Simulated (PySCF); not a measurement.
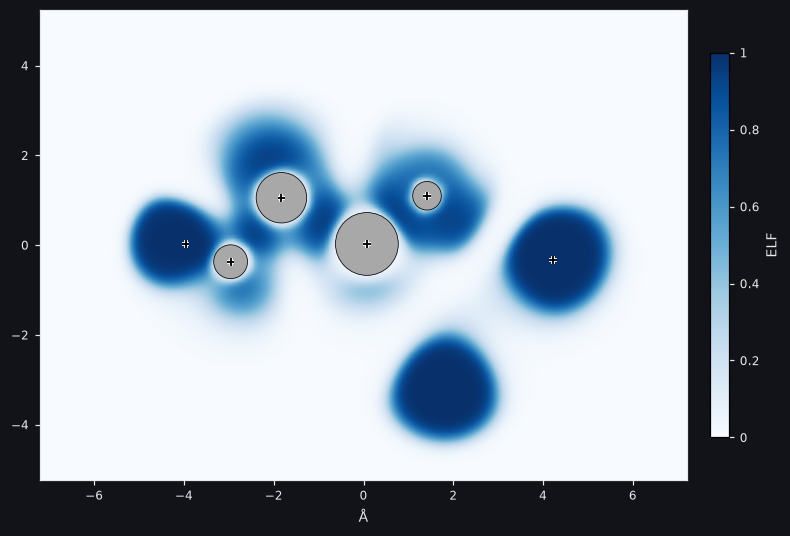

The electron localisation function on a plane through atoms (crosses mark nuclei in the plane; grey discs cover the cores).

Level of theory: PBE0/pcSseg-1, SCF density, gas phase, non-relativistic (PySCF 2.14.0).

Candidates:
A. C3H12N2SSi3
B. C5H11FN2Si (SMILES C[C@]1(/C=C\F)CN[SiH2]N1)
C. C3H7NO2Si (SMILES CC(=O)O/C=N/[SiH3])

Which system is this?

Candidate A: C3H12N2SSi3 on the plane of atoms C1, S2 and Si3, which holds C, S, Si, N and H. Si–N (1.72 Å): the ELF peaks at about 0.90 between the atoms; a polar covalent bond. C–S (1.82 Å): the ELF peaks at about 0.90 between the atoms (a shared electron pair).

Cost: 3 timed runs behind this (PBE0/pcSseg-1 NMR shielding; inputs of 14 to 21 atoms) took 29 to 96 s of wall time each, on one thread of Arm Neoverse V1 or Arm Neoverse V2. The hosts were shared, so the times are rough.
